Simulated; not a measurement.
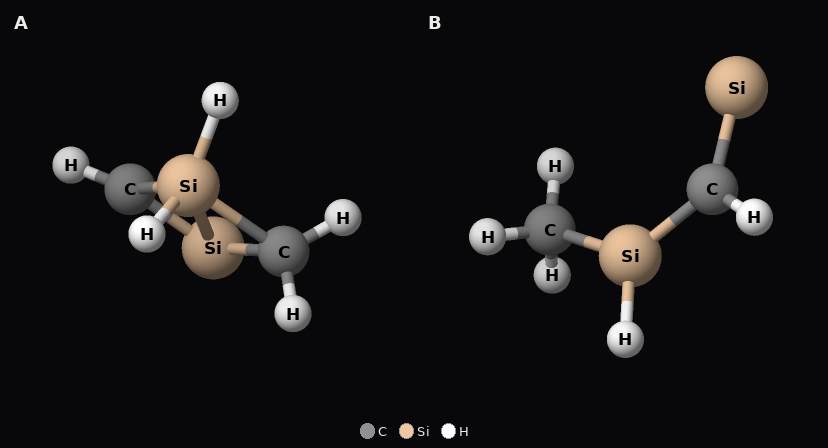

2 stationary structures of one formula. Charge +1, singlet. Geometries: PBE-D4/def2-SVP. Electronic energies: PBE-D4/def2-SVP, without zero-point energy. No frequency run is at hand to confirm each as a minimum. Each is one conformer, not always the lowest.

Which is lowest in energy, and by how much?

B is lowest; A lies 102.5 kJ/mol above it.

Of two timed runs behind this (inputs of 9 atoms), the shorter needed 37 s of wall time and the longer 45 s, on 2 threads of Arm Neoverse V2. The hosts were shared, and the program was a development build.
